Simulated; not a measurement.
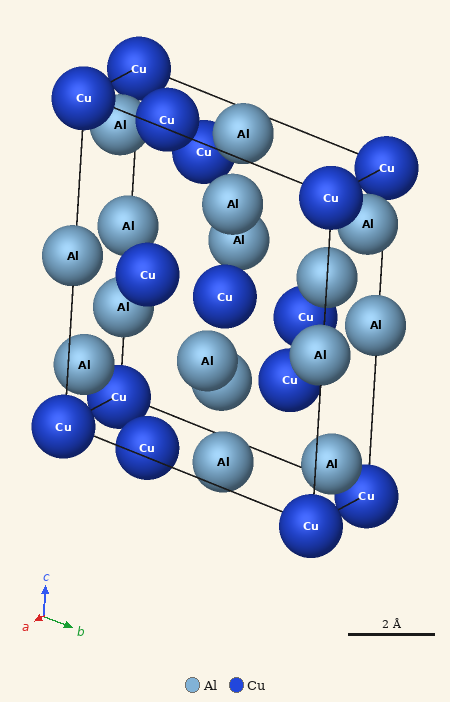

**Figure 1.** The structure (spheres-only view of the cell of the calculation, seen slightly off an axis).

# Single-point calculation, with input and output: Al₁₀Cu₇

- system: Al₁₀Cu₇ (17 atoms in the cell)
- method: DFT, r2SCAN, plane waves, PAW, no spin polarisation

The structure was built on a prototype by a generator; it need not be a known phase.

### The program's output
```
Warning: output.stress: scf.convergence.dr2_threshold = 1e-8 eV is looser than the 1.7e-9 eV advised for a printed stress (1e-10 eV for each atom of the cell: 17). What an SCF threshold leaves in a stress goes as its square root, and in the free energy as the threshold itself, and one threshold admits the most on a small cell: of the crystals measured, under no hybrid functional and no lock of the moments, on runs that ended without the residual-converged pass, on stresses that held no estimate of that error, the worst erred by over 100 MPa in a component at 1e-7 eV an atom and by under 5 at 1e-10. Set scf.convergence.dr2_threshold to 1.7e-9 eV or tighter. The threshold is an SCF's pass mark: one that does not reach it within its budget of iterations ends unconverged, or closes short of it on a stop that the run arms, and scf.convergence.dr2_threshold's page says what that costs each kind of run
Engine: dft, x86_64-unknown-linux-gnu
Pseudopotentials: kind: paw
Pseudopotential: Al, paw, valence charge 3, recommended cutoff 500 eV (meta_gga), Al.paw
Pseudopotential: Cu, paw, valence charge 19, recommended cutoff 500 eV (meta_gga), Cu.paw
Functional definition: r2SCAN
  parameter k0 = 0.174
  parameter k1 = 0.065
  parameter a1 = 4.9479
  exchange = r2scan_x(k0 = k0, k1 = k1, a1 = a1)
  correlation = r2scan_c
Crystal: 17 atoms, lattice volume = 259.617 Å³
Basis set: ecut = 500 eV, 6619 PW (Γ), exchange–correlation on 288×288×360 points (64 copies of the dense FFT grid, shifted against one another)
Bands: 99, of which v1, the nominal top of the filled ones, is band 82 counted from 1 (81 counted from 0)
Symmetry: 1 space group operations
Space group: P1 (ITA 1), of the structure as read, at distance tolerance 6.4e-5 Å
k-points: 92 of 180 (time reversal used)
Non-local potential: Al, projectors of the file, l = 0: 2, l = 1: 2, l = 2: 1
Non-local potential: Cu, projectors of the file, l = 0: 3, l = 1: 2, l = 2: 3, l = 3: 1
PAW form: soft (Blöchl's): semilocal exchange-correlation on the pseudo side does not see the compensation charge
PAW frozen core: Al, regenerated for the run's functional (the file was generated under x = pbe(κ = 0.804, μ = 0.2195149727645171), c = pbe(β = 0.06672455060314922))
PAW frozen core: Cu, regenerated for the run's functional (the file was generated under x = pbe(κ = 0.804, μ = 0.2195149727645171), c = pbe(β = 0.06672455060314922))
PAW one-centre angular grid: Al, 302 points (default); XC on 160 Gauss nodes
PAW one-centre angular grid: Cu, 590 points (default); XC on 160 Gauss nodes
Initial density: superposition of atomic densities (neutral atoms: chi_scale 0, normalization atom), corrected by the library's trained network
Initial wavefunctions: pseudopotential atomic-orbital guess
Functional: x = r2scan, c = r2scan; τ floored in thin density (d = 2e-4 eV/Å³)
SCF iter   1: F=—  HF=-51824.873929 eV  |F-HF|=—  |Δ(HF+E_count)|=         —  Δρ=2.75e-2  dr2=1.43e0  dr2_τ=5.23e-2  ethr=1.77e-3  ⟨swp⟩=7.5  Hψ=38806  notcnv=0  defer=189
preconditioner: auto → Kerker (q_TF=auto, 2.525 Å⁻¹)  [metal: Δε(μ)=0.023 eV  Ē_g=7.752 eV  σ=0.100 eV  W_gap=0.13  n_scr=72 (ndim 8)  ℏωp=23.8 eV  f_vac=0.000  D(μ)=3.17/eV (n_scr^D=12)]
SCF iter   2: F=—  HF=-51824.992724 eV  |F-HF|=—  |Δ(HF+E_count)|=   1.19e-1  Δρ=1.96e-2  dr2=4.95e-1  dr2_τ=7.71e-3  ethr=8.76e-4  ⟨swp⟩=2.0  Hψ=15437  notcnv=0  defer=948
SCF iter   3: F=—  HF=-51824.822335 eV  |F-HF|=—  |Δ(HF+E_count)|=   1.70e-1  Δρ=5.47e-3  dr2=1.08e-1  dr2_τ=2.41e-4  ethr=3.04e-4  ⟨swp⟩=2.0  Hψ=13222  notcnv=0  defer=948
SCF iter   4: F=—  HF=-51824.800060 eV  |F-HF|=—  |Δ(HF+E_count)|=   2.23e-2  Δρ=1.63e-3  dr2=6.92e-3  dr2_τ=5.54e-5  ethr=6.64e-5  ⟨swp⟩=1.0  Hψ=10608  notcnv=0  defer=941
SCF iter   5: F=—  HF=-51824.804463 eV  |F-HF|=—  |Δ(HF+E_count)|=   4.40e-3  Δρ=3.13e-3  dr2=1.78e-2  dr2_τ=8.46e-5  ethr=4.25e-6  ⟨swp⟩=2.0  Hψ=15675  notcnv=0  defer=941
SCF iter   6: F=—  HF=-51824.801269 eV  |F-HF|=—  |Δ(HF+E_count)|=   3.19e-3  Δρ=5.07e-4  dr2=1.24e-3  dr2_τ=6.19e-6  ethr=4.25e-6  ⟨swp⟩=2.0  Hψ=15115  notcnv=0  defer=941
SCF iter   7: F=—  HF=-51824.801136 eV  |F-HF|=—  |Δ(HF+E_count)|=   1.33e-4  Δρ=3.14e-4  dr2=3.10e-4  dr2_τ=7.02e-7  ethr=7.62e-7  ⟨swp⟩=2.1  Hψ=12897  notcnv=0  defer=941
SCF iter   8: F=—  HF=-51824.801178 eV  |F-HF|=—  |Δ(HF+E_count)|=   4.25e-5  Δρ=3.82e-4  dr2=2.65e-4  dr2_τ=1.19e-6  ethr=1.90e-7  ⟨swp⟩=2.0  Hψ=12849  notcnv=0  defer=941
SCF iter   9: F=—  HF=-51824.801136 eV  |F-HF|=—  |Δ(HF+E_count)|=   4.18e-5  Δρ=6.16e-5  dr2=1.57e-5  dr2_τ=5.32e-8  ethr=1.63e-7  ⟨swp⟩=2.0  Hψ=12283  notcnv=0  defer=941
SCF iter  10: F=—  HF=-51824.801142 eV  |F-HF|=—  |Δ(HF+E_count)|=   5.69e-6  Δρ=3.25e-5  dr2=2.55e-6  dr2_τ=9.95e-9  ethr=9.60e-9  ⟨swp⟩=2.0  Hψ=13097  notcnv=0  defer=941
SCF iter  11: F=—  HF=-51824.801139 eV  |F-HF|=—  |Δ(HF+E_count)|=   3.21e-6  Δρ=7.50e-5  dr2=9.46e-6  dr2_τ=4.54e-8  ethr=1.57e-9  ⟨swp⟩=2.0  Hψ=15677  notcnv=0  defer=941  recentre
SCF iter  12: F=—  HF=-51824.801137 eV  |F-HF|=—  |Δ(HF+E_count)|=   1.79e-6  Δρ=1.01e-5  dr2=2.67e-7  dr2_τ=1.56e-9  ethr=1.57e-9  ⟨swp⟩=2.0  Hψ=15397  notcnv=0  defer=941
SCF iter  13: F=—  HF=-51824.801137 eV  |F-HF|=—  |Δ(HF+E_count)|=   3.13e-8  Δρ=1.14e-5  dr2=2.14e-7  dr2_τ=1.47e-9  ethr=1.64e-10  ⟨swp⟩=2.0  Hψ=12738  notcnv=0  defer=941
SCF iter  14: F=—  HF=-51824.801137 eV  |F-HF|=—  |Δ(HF+E_count)|=   6.06e-9  Δρ=4.47e-6  dr2=4.38e-8  dr2_τ=2.87e-10  ethr=1.31e-10  ⟨swp⟩=2.0  Hψ=11197  notcnv=0  defer=941
SCF iter  15: F=—  HF=-51824.801137 eV  |F-HF|=—  |Δ(HF+E_count)|=   4.17e-9  Δρ=3.02e-6  dr2=1.54e-8  dr2_τ=6.89e-11  ethr=2.68e-11  ⟨swp⟩=2.0  Hψ=13552  notcnv=0  defer=941
SCF iter  16: F=-51824.801137 eV  HF=-51824.801137 eV  |F-HF|=3.54e-9  |Δ(HF+E_count)|=  3.06e-10  Δρ=1.49e-6  dr2=4.09e-9  dr2_τ=2.52e-11  ethr=6.13e-12  ⟨swp⟩=11.4  Hψ=39062  notcnv=0
SCF 1 converged in 16 iterations: F = -51824.801137 eV  dr2 = 4.09e-9
  greatest PAW one-centre occupation: 1.000 electrons in one spin orbital (limit 2), on the Cu atom at site 14 (counted from 0), in its partial waves of l = 0
```

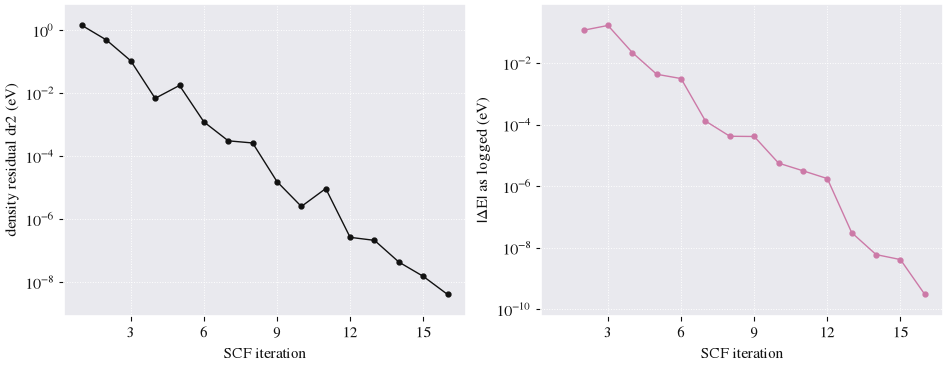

**Figure 2.** Convergence of the self-consistent field: density residual dr2 and size of the energy change against the SCF iteration. The residual falls unevenly and jumps up by a factor of two or more 2 times on the way down.

```
SCF converged after 16 iterations
Free energy (F): -51824.801137 eV
Harris-Foulkes:  -51824.801137 eV  (|F-HF|=3.54e-9)
Internal energy: -51824.785025 eV  (E = F + TS)
E sigma→0 (E₀):  -51824.793081 eV
Entropy (-TS):   -0.016112 eV (-0.948 meV/atom)
Fermi energy:    10.042127 eV
--- Per-component energies (eV) ---
  E_band       = -3538.366220
  E_kinetic    = 2328.955193
  E_local      = -42901.121320  (includes V_loc(G=0)·N_el)
  E_nonlocal   = 2818.693738
  E_hartree    = 19367.923057
  E_xc         = -960.444159
  E_vxc        = -1198.401376  (∫ρ·V_xc dr)
  E_paw        = -16439.658595  (= ΣΔE_a)
  E_vpaw       = -3401.349375  (= ΣTr[D̂ρ^β])
  E_aug_tail   = 0.000147  (compensation charges beyond the density's cutoff)
  E_vtau       = 78.997904  (kinetic-family band-sum trace: ∫τ·v_τ [+ j·A + Jᵃ·Aᵃ] dr)
  E_ewald      = -16036.424249
  E_core_change = -2.708836  (= ΣΔE_core)
  E_smearing   = -0.016112  (= −TS)
  E_closure    = -0.000000  (closes the sum)
  Σ components = -51824.801137   (vs F -51824.801137, Δ=0.00e0)
--- Forces (eV/Å), atoms counted from 1 ---
  atom   1  Al     0.02678985     0.01359589    -0.01984940
  atom   2  Al     0.00855501    -0.00228087     0.01227376
  atom   3  Al     0.02563015     0.00457189    -0.00424772
  atom   4  Al    -0.00050937    -0.00472531     0.00043440
  atom   5  Al    -0.05240343     0.05412590    -0.01772617
  atom   6  Al    -0.00173231     0.03810047     0.02486283
  atom   7  Al     0.00226464    -0.05681661    -0.00654034
  atom   8  Al    -0.04263148    -0.00674607    -0.04001887
  atom   9  Al     0.02815828    -0.03600607    -0.00195197
  atom  10  Al    -0.02308092    -0.03288647     0.00603305
  atom  11  Cu     0.01423016    -0.00029715     0.00543857
  atom  12  Cu     0.00624399     0.02980826     0.01845620
  atom  13  Cu     0.03126969    -0.02202977     0.00218543
  atom  14  Cu     0.00738447    -0.01249938     0.01757255
  atom  15  Cu     0.02415774     0.00102170    -0.01132272
  atom  16  Cu    -0.03944256     0.00961885     0.00564588
  atom  17  Cu    -0.01488509     0.02345555     0.00876018
  max |Σ_I F_I| component: 1.08e-5 eV/Å
--- Stress (GPa, compression-positive) ---
       -0.618059       0.007843      -0.159296
        0.007843       0.424432       0.235488
       -0.159296       0.235488       0.359205
  P = ⅓ Tr σ = 0.0552 GPa (0.552 kbar)
--- Band table (eV; the first three rows and the last of 92) ---
  k-point 0: bands = ["-107.6668", "-107.5769", "-107.5563", "-107.5472", "-107.3372", "-107.3015", "-107.2575", "-63.4952", "-63.4581", "-63.4424", "-63.3834", "-63.3797", "-63.3737", "-63.3716", "-63.3651", "-63.3637", "-63.3439", "-63.3259", "-63.3120", "-63.1818", "-63.1530", "-63.1424", "-63.1043", "-63.0946", "-63.0850", "-63.0751", "-63.0679", "-63.0145", "-0.8591", "2.1132", "2.4800", "3.2571", "3.3443", "3.6002", "3.6983", "3.8465", "3.9266", "4.4048", "4.6106", "4.7180", "4.8231", "4.9991", "5.1325", "5.1846", "5.3328", "5.4517", "5.4996", "5.5280", "5.5676", "5.6763", "5.7191", "5.8108", "5.8508", "5.8939", "5.9437", "5.9937", "6.0672", "6.0780", "6.2017", "6.2314", "6.2429", "6.2717", "6.2932", "6.3775", "6.4527", "6.5004", "6.5125", "6.6075", "6.6836", "6.7702", "6.8278", "6.8478", "7.0239", "7.3192", "7.3421", "8.1474", "8.5644", "8.6364", "8.8905", "9.7744", "10.0756", "10.6451", "10.6696", "11.4375", "11.5993", "11.7415", "12.1682", "12.2313", "12.3445", "12.6394", "12.8470", "12.9692", "13.2760", "13.5336", "14.8215", "15.4250", "15.6304", "16.1348", "17.1123"]
  k-point 1: bands = ["-107.6668", "-107.5769", "-107.5563", "-107.5472", "-107.3372", "-107.3015", "-107.2575", "-63.4952", "-63.4581", "-63.4424", "-63.3834", "-63.3797", "-63.3737", "-63.3716", "-63.3651", "-63.3637", "-63.3439", "-63.3259", "-63.3120", "-63.1818", "-63.1530", "-63.1424", "-63.1043", "-63.0946", "-63.0850", "-63.0751", "-63.0679", "-63.0145", "-0.7306", "1.2180", "2.9754", "3.1150", "3.4183", "3.6774", "3.7892", "3.9815", "4.1548", "4.5442", "4.7383", "4.7986", "4.8851", "5.0163", "5.1215", "5.2255", "5.3204", "5.4454", "5.4850", "5.5348", "5.5784", "5.6490", "5.7262", "5.7725", "5.8267", "5.8525", "5.9453", "6.0304", "6.0387", "6.0954", "6.1378", "6.2107", "6.2272", "6.2781", "6.2868", "6.3806", "6.4582", "6.5098", "6.5587", "6.5817", "6.6801", "6.8246", "6.9020", "6.9603", "7.1170", "7.3922", "7.4307", "8.1754", "8.3790", "8.5309", "8.8008", "9.0950", "9.5829", "9.7585", "10.2135", "10.5807", "11.2622", "11.6546", "11.9495", "12.5757", "12.9198", "13.2727", "13.5161", "13.8329", "14.3040", "14.4594", "15.7189", "15.7786", "16.1754", "16.2400", "16.4733"]
  k-point 2: bands = ["-107.6668", "-107.5769", "-107.5563", "-107.5472", "-107.3372", "-107.3015", "-107.2575", "-63.4952", "-63.4581", "-63.4424", "-63.3834", "-63.3797", "-63.3737", "-63.3716", "-63.3651", "-63.3637", "-63.3439", "-63.3259", "-63.3120", "-63.1818", "-63.1530", "-63.1424", "-63.1043", "-63.0946", "-63.0850", "-63.0751", "-63.0679", "-63.0145", "-0.3647", "0.3722", "2.7876", "2.9091", "3.4675", "3.6415", "4.3338", "4.4617", "4.5268", "4.7137", "4.8380", "4.9319", "5.0333", "5.1040", "5.1474", "5.2341", "5.3094", "5.4013", "5.4833", "5.5207", "5.5951", "5.6452", "5.6907", "5.7247", "5.7907", "5.8310", "5.8825", "5.9127", "5.9929", "6.0764", "6.1233", "6.1772", "6.2000", "6.2778", "6.3391", "6.4420", "6.4651", "6.5229", "6.5462", "6.6276", "6.6737", "7.1003", "7.1456", "7.2180", "7.4080", "7.5969", "7.6917", "7.9583", "8.1042", "8.2339", "8.4259", "8.4463", "8.6199", "9.0174", "9.2935", "9.6130", "10.4325", "12.0332", "12.4776", "12.9846", "13.6431", "14.5276", "14.7790", "15.0832", "15.2755", "15.4755", "15.6771", "15.8865", "16.3654", "16.5244", "16.7114"]
  k-point 91: bands = ["-107.6668", "-107.5769", "-107.5563", "-107.5472", "-107.3372", "-107.3015", "-107.2575", "-63.4952", "-63.4581", "-63.4424", "-63.3834", "-63.3797", "-63.3737", "-63.3716", "-63.3651", "-63.3637", "-63.3439", "-63.3259", "-63.3120", "-63.1818", "-63.1530", "-63.1423", "-63.1042", "-63.0946", "-63.0850", "-63.0751", "-63.0677", "-63.0146", "0.8809", "1.3877", "1.5298", "1.6754", "2.0889", "2.5734", "3.7639", "4.0454", "4.4341", "4.5471", "4.8524", "4.9732", "5.1335", "5.2044", "5.3426", "5.3781", "5.4382", "5.4910", "5.5023", "5.5646", "5.6123", "5.7252", "5.8048", "5.8300", "5.8782", "5.9104", "5.9750", "6.0487", "6.1076", "6.1298", "6.2064", "6.2412", "6.2650", "6.3061", "6.3585", "6.3668", "6.4507", "6.4943", "6.5348", "6.6432", "6.7143", "6.7833", "6.8501", "7.0082", "7.3100", "8.0063", "8.3143", "8.4620", "8.8262", "8.9913", "9.0794", "9.8094", "10.1944", "10.8892", "11.1889", "11.6004", "11.7191", "12.1899", "12.3359", "12.5729", "12.7662", "12.9727", "13.2098", "13.3818", "13.5770", "13.7226", "13.8631", "13.9751", "14.1322", "14.3932", "14.9975"]
```

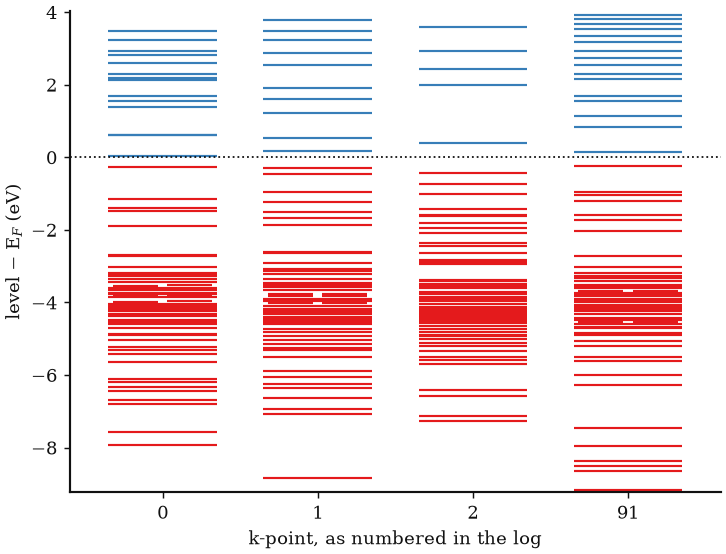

**Figure 3.** Kohn–Sham levels near the Fermi level (dotted) at the few k-points that the log prints; levels within 0.02 eV of each other stand side by side. The system is metallic on the full mesh.

This output came from the following input.

### Input
```yaml
crystal:
  lattice:
    - [-2.014226, -5.844263, -0.019593]
    - [-2.018534, 2.052376, 5.532751]
    - [-4.018681, 3.767359, -5.505157]
  atoms:
    - { symbol: Al, position: [0.4782443629, 0.5238101236, 0.9966182563] }
    - { symbol: Al, position: [0.9976551834, 0.9901586417, 0.5103022227] }
    - { symbol: Al, position: [0.198656918, 0.4733020511, 0.6323262119] }
    - { symbol: Al, position: [0.7315422019, 0.0059447663, 0.1594897793] }
    - { symbol: Al, position: [0.8095321208, 0.5074269224, 0.3297498856] }
    - { symbol: Al, position: [0.321040188, 0.0029463739, 0.8517478354] }
    - { symbol: Al, position: [0.8107297027, 0.5697449425, 0.8257535586] }
    - { symbol: Al, position: [0.2949330659, 0.054647851, 0.3105387248] }
    - { symbol: Al, position: [0.1772011848, 0.4338275873, 0.1908190662] }
    - { symbol: Al, position: [0.6775438592, 0.931190027, 0.6998788151] }
    - { symbol: Cu, position: [0.5097452492, 0.4974747533, 0.4953529367] }
    - { symbol: Cu, position: [0.0161408694, 0.9995010865, 0.994125813] }
    - { symbol: Cu, position: [0.74487296, 0.2779614218, 0.9889501907] }
    - { symbol: Cu, position: [0.2539206048, 0.7661883424, 0.4908834768] }
    - { symbol: Cu, position: [0.7487211642, 0.2378334615, 0.5051436864] }
    - { symbol: Cu, position: [0.0505116764, 0.2835745314, 0.8293642739] }
    - { symbol: Cu, position: [0.5580435111, 0.7858381651, 0.3323585482] }
basis:
  ecutwfc: 500
  ecutrho_ratio: 9
kpoints:
  mp_grid: { grid: [6, 6, 5] }
hamiltonian:
  xc: r2scan
scf:
  occupations: { method: gaussian, width: 0.1 }
  convergence: { dr2_threshold: 1.0e-08 }
output:
  forces: true
  eigenvalues: true
  stress: true
```

Launch command:
```bash
dft run input.yaml --threads 4 --pin off --max-ram 9216MiB --backend cpu --events-out ev --progress --plain --runs-dir out
```

### Results in brief

```json
{"quantity": "outcome", "value": "converged"}
{"quantity": "space group (tolerance 0.01 Å)", "value": "P1 (1)"}
{"quantity": "electrons treated", "value": "163"}
{"quantity": "free energy", "value": "−51824.8011 eV"}
{"quantity": "Fermi energy", "value": "10.042 eV"}
{"quantity": "gap on the k-point mesh", "value": "none (metallic)"}
{"quantity": "pressure", "value": "0.06 GPa"}
{"quantity": "largest force (length of the vector)", "value": "0.077 eV/Å"}
{"quantity": "hardware", "value": "4 threads of Intel Xeon @ 2.90GHz (Ice Lake), 192 GiB of memory available, shared host"}
{"quantity": "wall time", "value": "2.7 min (CPU time 10 min)"}
{"quantity": "peak memory", "value": "3.7 GiB"}
```

### Notes

Settings chosen away from the usual ones: basis.ecutrho_ratio set to 9; scf.convergence.dr2_threshold set to 1e-08. The program warns: the SCF threshold is looser than advised for the printed stress.
